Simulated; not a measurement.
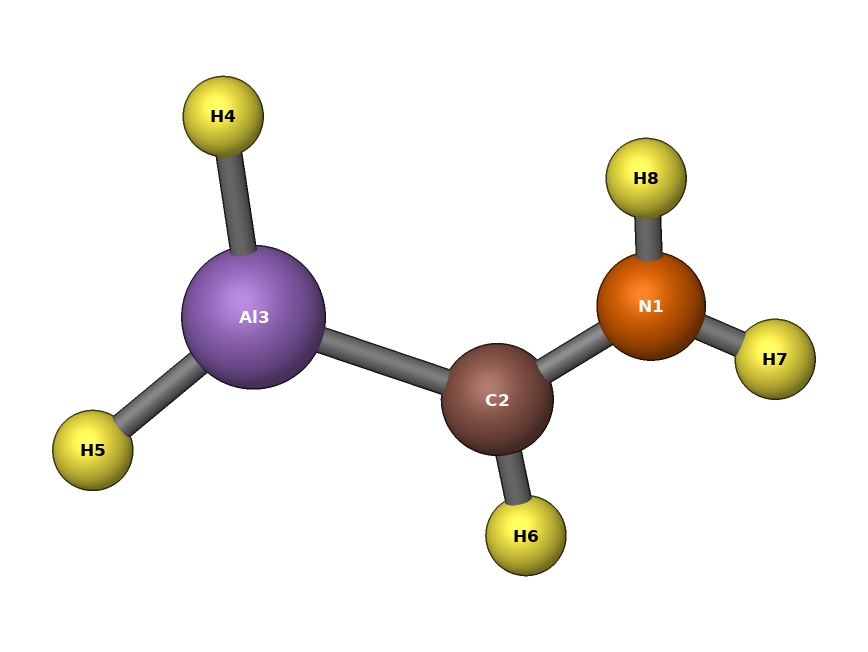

The questions are on Mulliken charges. Charge 0, doublet. The computed structure is the end point of a PBE0-D4/def2-TZVP optimisation. No frequency run is at hand to confirm it as a minimum. Method: UKS PBE0-D4/def2-TZVP.

Give the Mulliken charges atom by atom.

| atom | value (e) |
| --- | --- |
| N1 | −0.40 |
| C2 | −0.24 |
| Al3 | 0.24 |
| H4 | −0.12 |
| H5 | −0.11 |
| H6 | 0.13 |
| H7 | 0.24 |
| H8 | 0.26 |

Mulliken values depend strongly on the basis set and can even reverse the polarity of a bond.

Timing: a run of the PBE0-D4/def2-TZVP calculation behind this (8 atoms in its input) needed 13 s of wall time on 2 threads of Intel Xeon 6975P-C. The host was shared, so the time is rough. The program was a development build.
